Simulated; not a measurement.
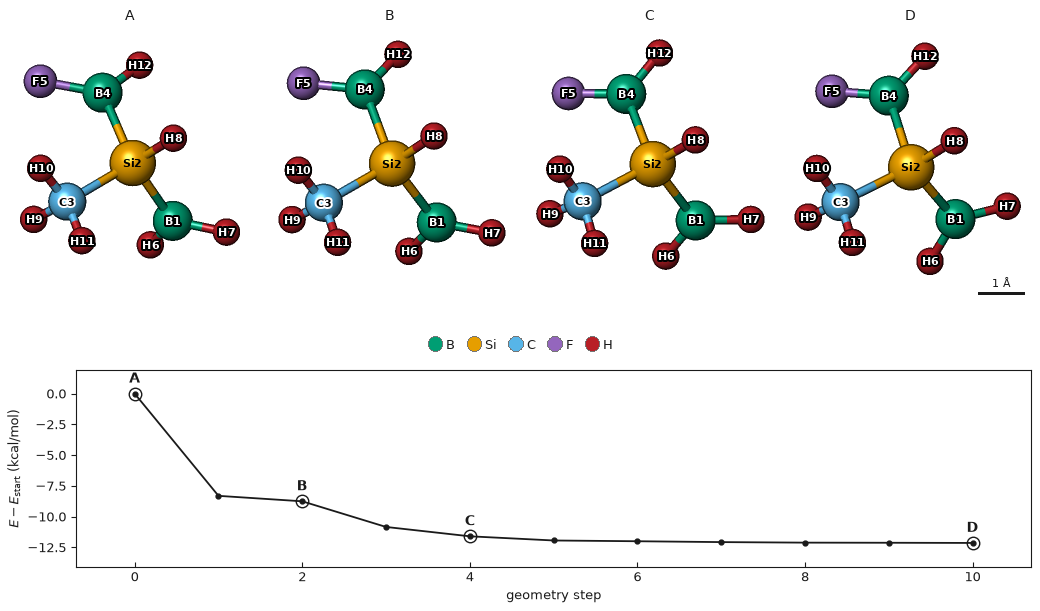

Frames of a relaxation of CH7B2FSi (coarse preliminary run), marked on the history of the run. The picture is a ball-and-stick view, seen at a tilt.

The start comes from a force field.

Level of theory: RKS PBE-D4/def2-SVP. Set-up: force threshold 0.03 eV/Å; at most 200 steps.

Question: Describe the path.

Answer: The atom that moves furthest after the best rigid fit is H7 (0.87 Å). Largest moves by element: H 0.87 Å, F 0.54 Å, C 0.18 Å, B 0.15 Å, Si 0.15 Å. Some distances before and after: B1–Si2 1.889 → 1.997 Å, C3–H9 1.176 → 1.109 Å, Si2–H8 1.460 → 1.512 Å, Si2–C3 1.851 → 1.901 Å. Bond angles that change, for instance: B1–Si2–B4 110.1° → 98.6°, B1–Si2–C3 107.9° → 116.6°, F5–B4–H12 124.1° → 116.6°. Among other motions, groups turn about B1–Si2 by about 40°, Si2–B4 by about 20°. After 10 geometry steps the energy has fallen by 12.1 kcal/mol. Largest force component: 2 eV/Å at the start, 0.017 eV/Å at the end. Cost: 16 s on 4 threads of Arm Neoverse V1, with other jobs on the host. From step 0 to 2: H12 moves most (0.24 Å), energy −8.75 kcal/mol. From step 2 to 4: H7 moves most (0.39 Å), energy −2.84 kcal/mol. From step 4 to 10: H7 moves most (0.37 Å), energy −0.54 kcal/mol.
